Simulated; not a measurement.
CH$_{6}$BN$_{3}$O: several calculations on one system

**1. Relaxation**

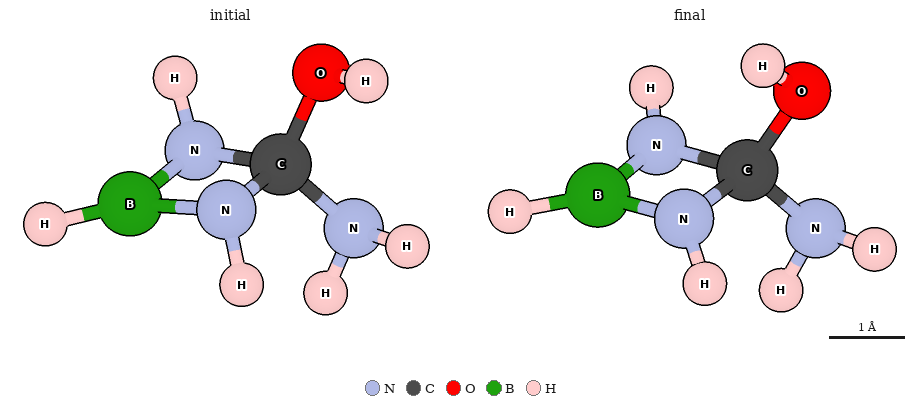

The structure of CH6BN3O before (left) and after (right) a relaxation, at one scale.

A ball-and-stick model, seen face on.

The run was meant to prepare an end point of a later path (hydrogen shift) calculation, from a guessed geometry; whether the relaxed structure still is that end point isn't judged here.

These are results of RKS PBE0-D4/cc-pVDZ, not measurements. Set-up: no spin polarisation; force threshold 0.02 eV/Å; at most 50 steps.

Question: Summarise the run.

Answer: Over 18 accepted moves (19 points after the start) the energy falls by 27.2 kcal/mol. The largest force component goes from 4.8 to 0.0049 eV/Å. The line search rejected the trial step at point 8 of the run, counted from 0. The largest move after the best rigid fit is that of an H atom, 0.89 Å. Largest moves by element: H 0.89 Å, O 0.40 Å, B 0.17 Å, N 0.17 Å, C 0.12 Å. Among the contacts that change: B–N 1.539 → 1.422 Å, B–N 1.562 → 1.446 Å, H–N 1.083 → 1.019 Å, C–N 1.434 → 1.490 Å. Bond angles that change, for instance: B–N–H 112.7° → 139.6°, B–N–H 104.7° → 130.5°, C–N–H 113.8° → 124.1°. Among other motions, torsion angles change about C–O by about 90°.

**2. Relaxation**

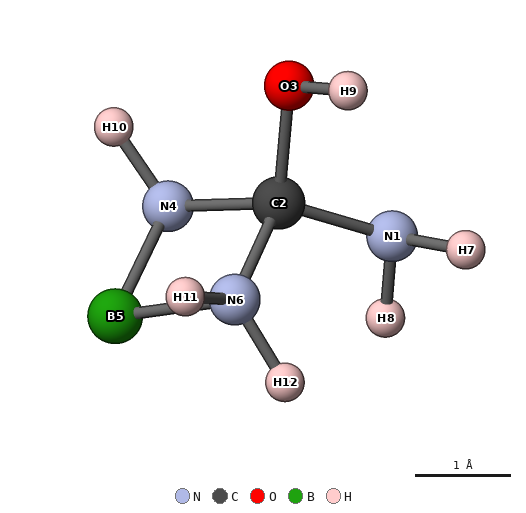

This is the input geometry for a relaxation of CH6BN3O. The picture is a ball-and-stick view, seen face on.

The run was meant to prepare an end point of a later path (hydrogen shift) calculation, from a guessed geometry; whether the relaxed structure still is that end point isn't judged here.

Level of theory: RKS PBE0-D4/cc-pVDZ.

Input file:
```yaml
crystal:
  periodic: [false, false, false]
  atoms:
    - { symbol: "N", position_ang: [-1.5102, 0.4014, 0.0407] }
    - { symbol: C, position_ang: [-0.1034, 0.3926, 0.195] }
    - { symbol: O, position_ang: [0.3946, 1.6643, 0.4912] }
    - { symbol: "N", position_ang: [0.3543, -0.5819, 1.1618] }
    - { symbol: B, position_ang: [1.0644, -1.3369, 0.024] }
    - { symbol: "N", position_ang: [0.5843, -0.1892, -0.9203] }
    - { symbol: H, position_ang: [-1.7477, 1.0033, -0.8272] }
    - { symbol: H, position_ang: [-1.8886, -0.5036, -0.1337] }
    - { symbol: H, position_ang: [0.2873, 2.2491, -0.253] }
    - { symbol: H, position_ang: [1.0008, -0.2064, 1.8458] }
    - { symbol: H, position_ang: [1.51294, -0.00989, -1.35283] }
    - { symbol: H, position_ang: [-0.07, -0.6421, -1.5675] }
basis:
  gaussian: { orbitals: cc-pVDZ }
hamiltonian:
  xc: pbe0
  dispersion: d4
relax:
  f_tol: 0.02
  max_steps: 50
```

Run as
```bash
dft run input.yaml --threads 2 --pin off --max-ram 3072MiB --backend cpu --events-out ev --progress --plain --runs-dir out
```

**Where does the relaxation end?**

The atom that moves furthest after the best rigid fit is B5 (0.95 Å). Largest moves by element: B 0.95 Å, H 0.91 Å, O 0.64 Å, N 0.44 Å, C 0.34 Å. Near-neighbour distances that change, for instance: B5–N6 1.562 → 2.663 Å, C2–B5 2.094 → 2.526 Å, N4–B5 1.539 → 1.393 Å, N1–H7 1.083 → 1.021 Å. Bonds break, among them: B5–N6 (1.56 → 2.66 Å). Bond angles that change, for instance: C2–N4–B5 89.0° → 124.8°, C2–N6–H11 133.0° → 108.9°, N4–C2–N6 95.4° → 104.9°. Among other motions, torsion angles change about C2–O3 by about 105°. Over 17 accepted moves (19 points after the start) the energy falls by 161.6 kJ/mol. The largest force component goes from 3.7 to 0.0055 eV/Å. The line search rejected the trial steps at points 9, 14 of the run, counted from 0.

The structure at the end:

```xyz
12

N    -1.3755    0.4148    0.0886
C     0.0498    0.3415   -0.1089
O     0.5422    1.6533   -0.1264
N     0.6240   -0.4339    0.9833
B     1.0751   -1.7472    0.8753
N     0.4495   -0.3527   -1.3050
H    -1.8010    0.8885   -0.7097
H    -1.7595   -0.5291    0.1251
H     0.0211    2.1486    0.5223
H     0.5895    0.0071    1.8999
H     1.4567   -0.2412   -1.4309
H     0.0068    0.0910   -2.1095
```

After the run, drawn alike:

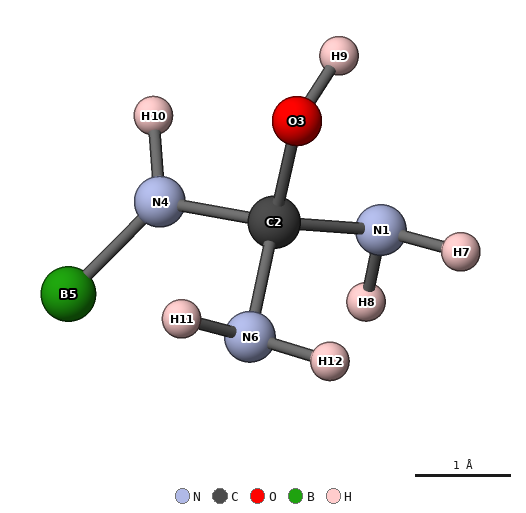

**3. Path**

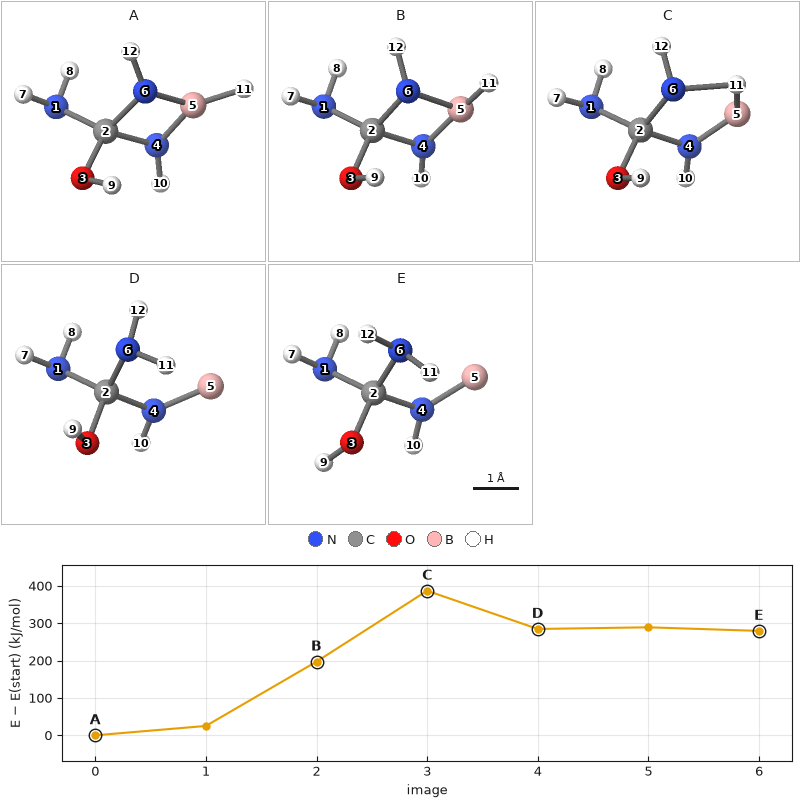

A search for the minimum-energy path of CH₆BN₃O by the nudged elastic band. Images are numbered from 0 (start) to 6 (end). Frames A to E are images 0, 2, 3, 4, 6. A ball-and-stick model, seen at a tilt.

The calculation used RKS PBE0-D4/cc-pVDZ. Run with 5 movable images; climbing image; force threshold 0.05 eV/Å; iteration limit 53; starting path through a guess of the saddle point.

> Read off the barrier and say what moves.

Forward barrier 386.9 kJ/mol, backward barrier 107.4 kJ/mol, with image 3 at the top; the reaction energy is +279.5 kJ/mol. The path has more than one stage, and so few images may leave a stage unresolved. Breaking: B5–H11 (1.20 → 1.27 at the top → 2.78 Å), B5–N6 (1.45 → 2.03 at the top → 2.66 Å). Forming: N6–H11 (2.43 → 1.44 at the top → 1.02 Å). The band converged in 20 iterations. The largest component of the band force went from 37 to 0.042 eV/Å. The climbing image converged on the top of the path. Its vibrational analysis gives one imaginary mode (1339i cm⁻¹), as a transition state must have.

Wall-clock times: PBE0-D4/cc-pVDZ relaxation (2 runs, 12 atoms), 97 s each; PBE0-D4/cc-pVDZ vibrational analysis, 3.6 min; PBE0-D4/cc-pVDZ path search (12 atoms), 7.4 min. They ran on 2 threads of Intel Xeon Platinum 8259CL (Skylake/Cascade Lake). The times give a sense of scale, and aren't a controlled comparison. The hosts were shared, and the program was a development build.
